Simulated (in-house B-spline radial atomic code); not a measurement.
System: Pa²⁺ (Z = 91, 89 electrons), configuration [Rn] 5f2 6d1 (high spin). All runs are scalar-relativistic, spin-polarised and spherical, computed with an in-house B-spline radial code (spin-free X2C). Hartree-Fock is the average over the configuration. Wanted, and plotted below: the eigenvalue (eV) of the 5f up orbital by 6 methods.

The deepest is Hartree-Fock (−20.8) and the shallowest exchange-only LDA (−14.4), a spread of 6.33 eV. In order (eV): Hartree-Fock (−20.8), OLYP (−15.7), RPBE (−15.5), SCAN (−15.5), r2SCAN (−15.2), exchange-only LDA (−14.4). On the whole, exact exchange removes self-interaction and deepens occupied levels.

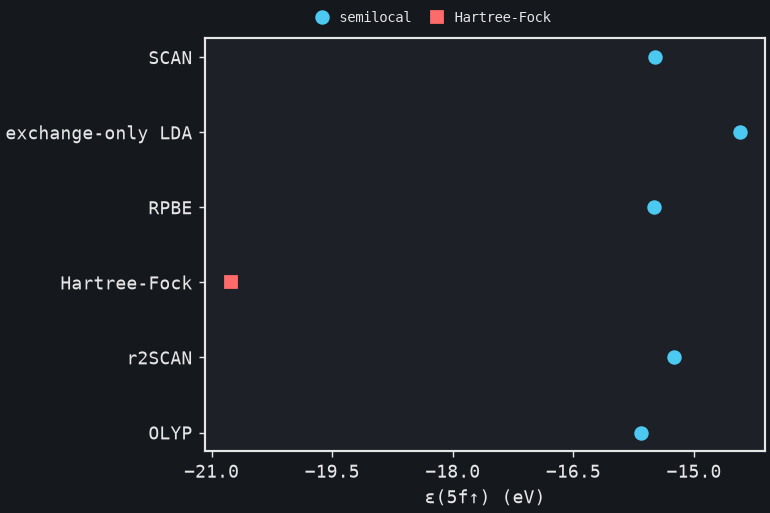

Time and hardware: 6 timed runs behind this took 0.24 to 0.53 s of wall time each (median 0.37 s), on one thread (processor not recorded).
